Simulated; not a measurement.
# Ca2MgAg3: a trial structure relaxed, part 3 of 3

Aim: relax Ca2MgAg3 from this start, ScCo3B2 type (P6/mmm, No. 191), and see where it ends.

DFT PBE, scalar-relativistic, plane waves, PAW. Earlier steps stand in the parts before.

## Step 4: Full relaxation

The input, input.yaml:

```yaml
crystal:
  lattice:
    - [6.1164778548, 0.0, 0.0]
    - [-3.0582389274, 5.2970252039, 0.0]
    - [0.0, 0.0, 5.0362840387]
  atoms:
    - { symbol: Ca, position: [0.3333333333, 0.6666666667, 0.0] }
    - { symbol: Ca, position: [0.6666666667, 0.3333333333, 0.0] }
    - { symbol: Mg, position: [0.0, 0.0, 0.0] }
    - { symbol: Ag, position: [0.5, 0.0, 0.5] }
    - { symbol: Ag, position: [0.5, 0.5, 0.5] }
    - { symbol: Ag, position: [0.0, 0.5, 0.5] }
basis:
  ecutwfc: 420
kpoints:
  mp_grid: { grid: [6, 6, 8] }
hamiltonian:
  xc: pbe
scf:
  occupations: { method: gaussian, width: 0.1 }
output:
  forces: true
  stress: true
  eigenvalues: true
relax:
  adjacent_minimum: "off"
  f_tol: 0.01
  max_steps: 80
  cell: { stress_tol: 0.05 }
```

The run is started by

```sh
dft run input.yaml --threads 1 --pin off --max-ram 2560MiB --backend cpu --events-out ev --progress --plain --runs-dir out
```

Log:

```text
Warning: RAYON_NUM_THREADS=1 ignored (pool sized by the plan → 1); use --threads N
Engine: dft, x86_64-unknown-linux-gnu
Pseudopotentials: kind: paw
Pseudopotential: Ca, paw, valence charge 10, recommended cutoff 420 eV (normal), Ca.paw
Pseudopotential: Mg, paw, valence charge 10, recommended cutoff 420 eV (normal), Mg.paw
Pseudopotential: Ag, paw, valence charge 19, recommended cutoff 420 eV (normal), Ag.paw
Functional definition: PBE
  parameter kappa = 0.804
  parameter beta = 0.06672455060314922
  exchange = pbe_x(kappa = kappa, mu = beta*pi^2/3)
  correlation = pbe_c(beta = beta)
Crystal: 6 atoms, lattice volume = 163.171 Å³
Basis set: ecut = 420 eV, 3191 PW (Γ), exchange–correlation on 90×90×72 points (8 copies of the dense FFT grid, shifted against one another)
Bands: 53, of which v1, the nominal top of the filled ones, is band 44 counted from 1 (43 counted from 0)
Symmetry: 24 space group operations
Space group: P6/mmm (ITA 191), of the structure as read, at distance tolerance 5.5e-5 Å
k-points: 35 of 288
Non-local potential: Ca, projectors of the file, l = 0: 3, l = 1: 2, l = 2: 2
Non-local potential: Mg, projectors of the file, l = 0: 3, l = 1: 2, l = 2: 1
Non-local potential: Ag, projectors of the file, l = 0: 3, l = 1: 2, l = 2: 2, l = 3: 1
PAW form: soft (Blöchl's): semilocal exchange-correlation on the pseudo side does not see the compensation charge
PAW one-centre angular grid: Ca, 110 points (default); XC on 64 Gauss nodes
PAW one-centre angular grid: Mg, 110 points (default); XC on 64 Gauss nodes
PAW one-centre angular grid: Ag, 590 points (default); XC on 64 Gauss nodes
Initial density: superposition of atomic densities (neutral atoms: chi_scale 0, normalization atom), corrected by the library's trained network
Initial wavefunctions: pseudopotential atomic-orbital guess
Functional: x = pbe(κ = 0.804, μ = 0.2195149727645171), c = pbe(β = 0.06672455060314922)
SCF iter   1: F=—  HF=-28328.870900 eV  |F-HF|=—  |Δ(HF+E_count)|=         —  Δρ=1.74e-3  dr2=1.40e-2  ethr=1.77e-3  ⟨swp⟩=9.9  Hψ=8201  notcnv=0  defer=3
preconditioner: auto → LDOS  [metal: Δε(μ)=0.001 eV  Ē_g=6.095 eV  σ=0.100 eV  W_gap=0.00  n_scr=44 (ndim 8)  ℏωp=18.2 eV  f_vac=0.031  D(μ)=4.41/eV (n_scr^D=26)  β→1.0]
SCF iter   2: F=—  HF=-28328.872099 eV  |F-HF|=—  |Δ(HF+E_count)|=   1.20e-3  Δρ=1.80e-3  dr2=4.95e-3  ethr=1.61e-5  ⟨swp⟩=2.0  Hψ=2994  notcnv=0  defer=6
SCF iter   3: F=—  HF=-28328.871362 eV  |F-HF|=—  |Δ(HF+E_count)|=   7.37e-4  Δρ=1.14e-3  dr2=2.24e-3  ethr=5.68e-6  ⟨swp⟩=2.0  Hψ=3245  notcnv=0  defer=6
SCF iter   4: F=—  HF=-28328.870947 eV  |F-HF|=—  |Δ(HF+E_count)|=   4.15e-4  Δρ=3.98e-4  dr2=3.75e-4  ethr=2.57e-6  ⟨swp⟩=2.1  Hψ=2228  notcnv=0  defer=6
SCF iter   5: F=—  HF=-28328.870872 eV  |F-HF|=—  |Δ(HF+E_count)|=   7.44e-5  Δρ=1.06e-4  dr2=2.55e-5  ethr=4.31e-7  ⟨swp⟩=2.0  Hψ=2386  notcnv=0  defer=6
SCF iter   6: F=—  HF=-28328.871012 eV  |F-HF|=—  |Δ(HF+E_count)|=   1.40e-4  Δρ=1.43e-5  dr2=5.39e-7  ethr=2.94e-8  ⟨swp⟩=2.0  Hψ=2410  notcnv=0  defer=6
SCF iter   7: F=-28328.871012 eV  HF=-28328.871012 eV  |F-HF|=2.21e-8  |Δ(HF+E_count)|=   9.78e-8  Δρ=3.37e-6  dr2=3.67e-8  ethr=1.15e-10  ⟨swp⟩=9.9  Hψ=7770  notcnv=0
SCF 1 converged in 7 iterations: F = -28328.871012 eV  dr2 = 3.67e-8
relax step   1: F+E_penalty+E_count = -28328.87101153 eV  Δ(F+E_penalty+E_count) = +0.000e0 eV  max|allowed force component| = 3.701e-17 eV/Å  Δτ_max = 0.0000 Å  P = -0.156 GPa  Ω = 163.171 Å³  (7 SCF iters, dr2 threshold 1.00e-7 eV, accepted)
Crystal: 6 atoms, lattice volume = 162.429 Å³
Basis set: ecut = 420 eV, 3179 PW (Γ), exchange–correlation on 90×90×72 points (8 copies of the dense FFT grid, shifted against one another)
Initial density: handed on by an earlier stage of this run
Initial wavefunctions: those handed on with the density
iter 1 solved again at ethr=4.23e-6 eV; its pass at ethr=3.10e-3 eV (dr2=3.68e-3 eV) is discarded
SCF iter   1: F=—  HF=-28328.884890 eV  |F-HF|=—  |Δ(HF+E_count)|=         —  Δρ=8.90e-4  dr2=3.32e-3  ethr=4.23e-6  ⟨swp⟩=2.3  Hψ=8593  notcnv=0
preconditioner: auto → LDOS  [metal: Δε(μ)=0.042 eV  Ē_g=6.011 eV  σ=0.100 eV  W_gap=0.23  n_scr=44 (ndim 8)  ℏωp=18.2 eV  f_vac=0.028  D(μ)=4.13/eV (n_scr^D=26)  β→1.0]
SCF iter   2: F=—  HF=-28328.884231 eV  |F-HF|=—  |Δ(HF+E_count)|=   6.59e-4  Δρ=5.04e-4  dr2=4.03e-4  ethr=3.81e-6  ⟨swp⟩=2.0  Hψ=2502  notcnv=0
SCF iter   3: F=—  HF=-28328.884373 eV  |F-HF|=—  |Δ(HF+E_count)|=   1.43e-4  Δρ=5.64e-4  dr2=5.14e-4  ethr=4.63e-7  ⟨swp⟩=2.0  Hψ=3376  notcnv=0
SCF iter   4: F=—  HF=-28328.884253 eV  |F-HF|=—  |Δ(HF+E_count)|=   1.21e-4  Δρ=8.87e-5  dr2=1.52e-5  ethr=4.63e-7  ⟨swp⟩=2.0  Hψ=3184  notcnv=0
SCF iter   5: F=-28328.884249 eV  HF=-28328.884249 eV  |F-HF|=1.85e-7  |Δ(HF+E_count)|=   3.45e-6  Δρ=1.32e-5  dr2=4.42e-7  ethr=6.90e-10  ⟨swp⟩=4.9  Hψ=7859  notcnv=0
SCF 2 converged in 5 iterations: F = -28328.884249 eV  dr2 = 4.42e-7
relax step   2: F+E_penalty+E_count = -28328.88424911 eV  Δ(F+E_penalty+E_count) = -1.324e-2 eV  max|allowed force component| = 4.626e-17 eV/Å  Δτ_max = 0.0000 Å  P = -0.111 GPa  Ω = 162.429 Å³  energy of the carried Pulay correction = +9.080e-5 eV  (5 SCF iters, dr2 threshold 6.00e-7 eV, accepted)
Crystal: 6 atoms, lattice volume = 161.519 Å³
Basis set: ecut = 420 eV, 3143 PW (Γ), exchange–correlation on 90×90×72 points (8 copies of the dense FFT grid, shifted against one another)
iter 1 solved again at ethr=3.72e-6 eV; its pass at ethr=3.10e-3 eV (dr2=3.24e-3 eV) is discarded
SCF iter   1: F=—  HF=-28328.886940 eV  |F-HF|=—  |Δ(HF+E_count)|=         —  Δρ=8.18e-4  dr2=3.04e-3  ethr=3.72e-6  ⟨swp⟩=2.0  Hψ=8920  notcnv=0
preconditioner: auto → LDOS  [metal: Δε(μ)=0.017 eV  Ē_g=6.013 eV  σ=0.100 eV  W_gap=0.09  n_scr=46 (ndim 8)  ℏωp=18.2 eV  f_vac=0.027  D(μ)=4.17/eV (n_scr^D=26)  β→1.0]
SCF iter   2: F=—  HF=-28328.886428 eV  |F-HF|=—  |Δ(HF+E_count)|=   5.12e-4  Δρ=7.25e-4  dr2=7.09e-4  ethr=3.49e-6  ⟨swp⟩=2.0  Hψ=2534  notcnv=0
SCF iter   3: F=—  HF=-28328.886305 eV  |F-HF|=—  |Δ(HF+E_count)|=   1.23e-4  Δρ=4.60e-4  dr2=3.81e-4  ethr=8.15e-7  ⟨swp⟩=2.0  Hψ=3364  notcnv=0
SCF iter   4: F=—  HF=-28328.886228 eV  |F-HF|=—  |Δ(HF+E_count)|=   7.74e-5  Δρ=1.71e-4  dr2=6.71e-5  ethr=4.37e-7  ⟨swp⟩=2.0  Hψ=2140  notcnv=0
SCF iter   5: F=—  HF=-28328.886361 eV  |F-HF|=—  |Δ(HF+E_count)|=   1.33e-4  Δρ=3.43e-5  dr2=2.95e-6  ethr=7.72e-8  ⟨swp⟩=2.0  Hψ=2512  notcnv=0
SCF iter   6: F=-28328.886361 eV  HF=-28328.886361 eV  |F-HF|=4.42e-8  |Δ(HF+E_count)|=   5.43e-7  Δρ=4.65e-6  dr2=5.59e-8  ethr=2.13e-10  ⟨swp⟩=3.9  Hψ=7764  notcnv=0
SCF 3 converged in 6 iterations: F = -28328.886361 eV  dr2 = 5.59e-8
relax step   3: F+E_penalty+E_count = -28328.88636059 eV  Δ(F+E_penalty+E_count) = -2.111e-3 eV  max|allowed force component| = 7.401e-17 eV/Å  Δτ_max = 0.0000 Å  P = +0.029 GPa  Ω = 161.519 Å³  energy of the carried Pulay correction = +2.185e-4 eV  (6 SCF iters, dr2 threshold 1.86e-7 eV, accepted)
Initial wavefunctions: pseudopotential atomic-orbital guess (no wavefunctions were taken with the density)
iter 1 solved again at ethr=8.38e-7 eV; its pass at ethr=3.10e-3 eV (dr2=7.29e-4 eV) is discarded
SCF iter   1: F=—  HF=-28328.885978 eV  |F-HF|=—  |Δ(HF+E_count)|=         —  Δρ=4.08e-5  dr2=4.34e-7  ethr=8.38e-7  ⟨swp⟩=3.1  Hψ=12567  notcnv=0
eigensolver tolerance schedule: the retry pair's looser diagonalisation over-reported the residual by 1681.13 of it (diagonalisation noise at 0.83 of the residual, at the tolerance the schedule requests for it); recorded, not acted on — ethr = c·dr2/N_el stays at c = 1.0e-1
preconditioner: auto → LDOS  [metal: Δε(μ)=0.023 eV  Ē_g=6.041 eV  σ=0.100 eV  W_gap=0.13  n_scr=46 (ndim 8)  ℏωp=18.2 eV  f_vac=0.028  D(μ)=4.14/eV (n_scr^D=26)  β→1.0]
SCF iter   2: F=—  HF=-28328.886123 eV  |F-HF|=—  |Δ(HF+E_count)|=   1.45e-4  Δρ=6.38e-6  dr2=3.04e-8  ethr=4.98e-10  ⟨swp⟩=2.8  Hψ=3560  notcnv=0
SCF iter   3: F=—  HF=-28328.886123 eV  |F-HF|=—  |Δ(HF+E_count)|=   8.33e-9  Δρ=2.96e-6  dr2=1.25e-8  ethr=3.49e-11  ⟨swp⟩=2.0  Hψ=3363  notcnv=0
SCF iter   4: F=—  HF=-28328.886123 eV  |F-HF|=—  |Δ(HF+E_count)|=   2.75e-9  Δρ=9.17e-7  dr2=1.97e-9  ethr=1.44e-11  ⟨swp⟩=2.0  Hψ=3188  notcnv=0
SCF iter   5: F=—  HF=-28328.886123 eV  |F-HF|=—  |Δ(HF+E_count)|=  2.11e-10  Δρ=3.14e-7  dr2=2.75e-10  ethr=2.26e-12  ⟨swp⟩=2.5  Hψ=2699  notcnv=0
SCF iter   6: F=-28328.886123 eV  HF=-28328.886123 eV  |F-HF|=1.09e-11  |Δ(HF+E_count)|=  1.82e-11  Δρ=8.96e-8  dr2=2.46e-11  ethr=1.00e-12  ⟨swp⟩=5.2  Hψ=6288  notcnv=0
SCF 4 converged in 6 iterations: F = -28328.886123 eV  dr2 = 2.46e-11
relax step   4: F+E_penalty+E_count = -28328.88612269 eV  Δ(F+E_penalty+E_count) = +2.379e-4 eV  max|allowed force component| = 7.710e-17 eV/Å  Δτ_max = 0.0000 Å  P = +0.030 GPa  Ω = 161.519 Å³  stress off target by 3.65e-2 GPa  SCF on the basis re-selected at this cell (its energy is not comparable with the rows above)  (6 SCF iters)
basis re-selected at this cell: Δ(F+E_penalty+E_count) = +2.379e-4 eV, ΔP = +0.001 GPa vs the last step (what re-selecting the basis moved, of the pressure what is left beyond the Pulay correction that the steps carried, after the strain that the cell walked since its last selection, with what the two solves' SCF thresholds leave and, on support functions, any second-order correction that the steps lacked; it is no measure of the basis error at this ecutwfc). This SCF's stress stands 3.65e-2 GPa from its target on what of the cell is left free (relax.cell.stress_tol is 5.00e-2 GPa) and its largest allowed force component is 7.71e-17 eV/Å (relax.f_tol is 1.00e-2 eV/Å): within both
SCF converged after 6 iterations
Free energy (F): -28328.886123 eV
Harris-Foulkes:  -28328.886123 eV  (|F-HF|=1.09e-11)
Internal energy: -28328.865430 eV  (E = F + TS)
E sigma→0 (E₀):  -28328.875776 eV
Entropy (-TS):   -0.020692 eV (-3.449 meV/atom)
Fermi energy:    8.535584 eV
--- Per-component energies (eV) ---
  E_band       = -1805.913838
  E_kinetic    = 2210.874599
  E_local      = -13390.049656  (includes V_loc(G=0)·N_el)
  E_nonlocal   = 462.299177
  E_hartree    = 5692.713079
  E_xc         = -855.128288
  E_vxc        = -1080.309230  (∫ρ·V_xc dr)
  E_paw        = -13715.735536  (= ΣΔE_a)
  E_vpaw       = -1394.156083  (= ΣTr[D̂ρ^β])
  E_aug_tail   = 0.000914  (compensation charges beyond the density's cutoff)
  E_ewald      = -8733.839720
  E_smearing   = -0.020692  (= −TS)
  E_closure    = 0.000000  (closes the sum)
  Σ components = -28328.886123   (vs F -28328.886123, Δ=0.00e0)
--- Forces (eV/Å), atoms counted from 1 ---
  atom   1  Ca     0.00000000     0.00000000     0.00000000
  atom   2  Ca    -0.00000000    -0.00000000     0.00000000
  atom   3  Mg    -0.00000000     0.00000000     0.00000000
  atom   4  Ag    -0.00000000     0.00000000     0.00000000
  atom   5  Ag    -0.00000000    -0.00000000     0.00000000
  atom   6  Ag    -0.00000000    -0.00000000     0.00000000
  max |Σ_I F_I| component: 9.25e-18 eV/Å
--- Stress (GPa, compression-positive) ---
        0.036503       0.000000       0.000000
        0.000000       0.036503       0.000000
        0.000000       0.000000       0.016544
  P = ⅓ Tr σ = 0.0298 GPa (0.298 kbar)
--- Band table (eV; the first three rows and the last of 35) ---
  k-point 0: bands = ["-83.4929", "-83.4885", "-83.4885", "-67.7473", "-47.0685", "-47.0622", "-47.0622", "-46.9968", "-46.9423", "-46.9423", "-46.8611", "-46.8611", "-46.8418", "-34.5168", "-34.4983", "-34.4983", "-32.9027", "-32.8709", "-14.0359", "-14.0359", "-13.8913", "-13.8750", "-13.8750", "-13.8573", "2.5638", "3.2706", "3.4349", "3.5287", "3.5287", "3.8387", "3.8387", "3.8787", "4.1809", "4.1809", "4.5334", "4.5334", "4.5684", "4.8102", "4.8102", "5.4142", "8.0182", "8.0681", "8.1850", "8.1850", "9.1291", "9.3819", "9.3819", "10.0292", "10.0292", "11.4703", "12.3146", "12.3146", "12.3652"]
  k-point 1: bands = ["-83.4929", "-83.4885", "-83.4885", "-67.7473", "-47.0685", "-47.0622", "-47.0622", "-46.9968", "-46.9423", "-46.9423", "-46.8611", "-46.8611", "-46.8418", "-34.5168", "-34.4983", "-34.4983", "-32.9026", "-32.8710", "-14.0354", "-14.0354", "-13.8933", "-13.8752", "-13.8752", "-13.8567", "2.6106", "3.3440", "3.3949", "3.5290", "3.5290", "3.8393", "3.8393", "3.8871", "4.1766", "4.1766", "4.5319", "4.5319", "4.5669", "4.8114", "4.8114", "5.4142", "7.4882", "8.2173", "8.2802", "8.2802", "9.3834", "9.3834", "9.4368", "9.9822", "9.9822", "11.5484", "11.8060", "11.8060", "12.3847"]
  k-point 2: bands = ["-83.4929", "-83.4885", "-83.4885", "-67.7473", "-47.0685", "-47.0622", "-47.0622", "-46.9968", "-46.9423", "-46.9423", "-46.8611", "-46.8611", "-46.8418", "-34.5168", "-34.4983", "-34.4983", "-32.9024", "-32.8711", "-14.0343", "-14.0343", "-13.8981", "-13.8755", "-13.8755", "-13.8554", "2.7083", "3.3036", "3.5293", "3.5293", "3.5903", "3.8395", "3.8395", "3.9134", "4.1668", "4.1668", "4.5306", "4.5306", "4.5633", "4.8146", "4.8146", "5.4143", "6.5661", "8.5544", "8.5544", "8.6084", "9.3924", "9.3924", "9.8094", "9.8676", "9.8676", "11.0348", "11.0348", "11.6741", "12.5591"]
  k-point 34: bands = ["-83.4907", "-83.4907", "-83.4885", "-67.7473", "-47.0654", "-47.0654", "-47.0622", "-46.9683", "-46.9683", "-46.9385", "-46.8649", "-46.8527", "-46.8527", "-34.5168", "-34.4983", "-34.4983", "-32.8866", "-32.8866", "-14.0534", "-13.9550", "-13.9550", "-13.8791", "-13.8791", "-13.8556", "3.6520", "3.6520", "3.6803", "3.6803", "3.7658", "3.8222", "4.1055", "4.1300", "4.1300", "4.2799", "4.2799", "4.3783", "4.3783", "4.3877", "4.7472", "6.0241", "6.0241", "6.8861", "6.9366", "7.3236", "7.3236", "9.7365", "10.7727", "10.7727", "11.2181", "11.2181", "11.6042", "11.7051", "11.7051"]
--- Relaxed structure (3 steps of the walk, 3 accepted, 1 SCFs on fresh bases) ---
  F+E_penalty+E_count = -28328.88612269 eV   max|allowed force component| = 7.710e-17 eV/Å   (the final SCF, on the basis selected at the relaxed cell)
  cell:  # Å, volume = 161.5193 Å³
    - [6.033598338267735, -1.437152142548491e-33, 0.0]
    - [-3.0167991691338676, 5.225249437171434, 0.0]
    - [0.0, 0.0, 5.123197429272305]
  atoms:
    - { symbol: Ca, position: [0.3333333333333333, 0.6666666666666667, 0.0] }
    - { symbol: Ca, position: [0.6666666666666666, 0.33333333333333326, 0.0] }
    - { symbol: Mg, position: [2.6415242049166226e-35, 2.853148640269238e-35, 0.0] }
    - { symbol: Ag, position: [0.49999999999999994, 1.6411916957300912e-35, 0.5] }
    - { symbol: Ag, position: [0.5, 0.5, 0.5] }
    - { symbol: Ag, position: [2.7755575615628914e-17, 0.5, 0.5] }
```

Run time: 2.1 min. Hardware: 1 thread of AMD EPYC (Zen 3), shared host; peak memory 0.57 GiB.

Relaxation path:

| step | energy from step 1 (eV/cell) | largest force component (eV/Å) | pressure (GPa) | volume (Å³) |
| --- | --- | --- | --- | --- |
| 1 | 0.0000 | 0.0000 | -0.16 | 163.17 |
| 2 | -0.0132 | 0.0000 | -0.11 | 162.43 |
| 3 | -0.0153 | 0.0000 | 0.03 | 161.52 |
| 4 | -0.0151 | 0.0000 | 0.03 | 161.52 |

Step 1 is the start. Step 4 repeats the geometry before it on a plane-wave basis chosen anew for that cell, so its energy need not be comparable with the rows above.

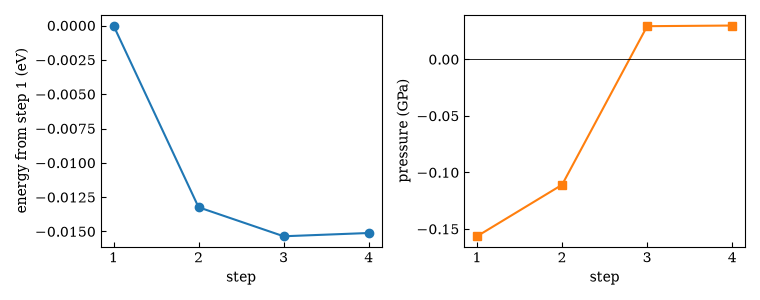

Energy and pressure along the relaxation.

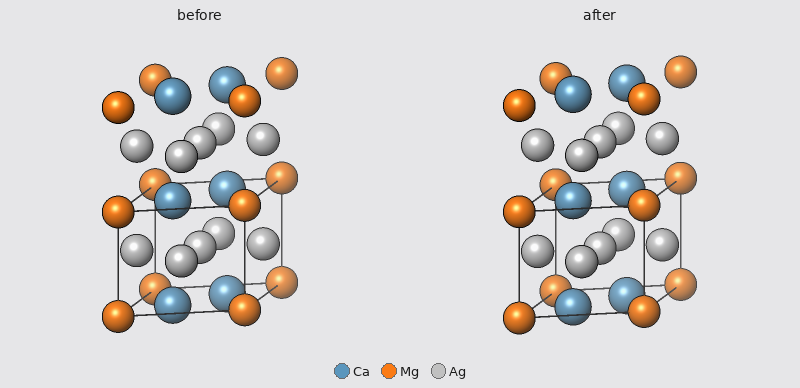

The structure before (left) and after (right) the relaxation, drawn at the same scale.

|  | before | after | change |
| --- | --- | --- | --- |
| a (Å) | 6.116 | 6.034 | -1.4 % |
| b (Å) | 6.116 | 6.034 | -1.4 % |
| c (Å) | 5.036 | 5.123 | +1.7 % |
| volume (Å³/atom) | 27.20 | 26.92 | -1.0 % |
| shortest distance (Å) | 3.058 | 3.017 | -1.4 % |
| space group (0.01 Å) | P6/mmm | P6/mmm | same |

Forces and stress were held to the start's 24 operations: a distortion of lower symmetry was not tested.

## Step 5: Results

The summary covers parts 1 to 3. Changes of volume or cell count from the first structure of part 1.

Formation energies count from the elements, computed with the same settings in runs not shown here.

```
                          quantity                                                                       value
                              cell  a = 6.034 Å, b = 6.034 Å, c = 5.123 Å, α = 90.00°, β = 90.00°, γ = 120.00°
                       space group                                                            P6/mmm (No. 191)
                            volume                                                               26.92 Å³/atom
                   gap on the mesh                                                                none (metal)
formation energy from the elements                                                              +0.050 eV/atom
```

**Reading.** The space group stayed P6/mmm, and from the first guess the volume went from 23.46 to 26.92 Å³/atom. The formation energy of +0.05 eV/atom is positive, so the elements lie lower than this structure; another structure of the compound can lie lower.
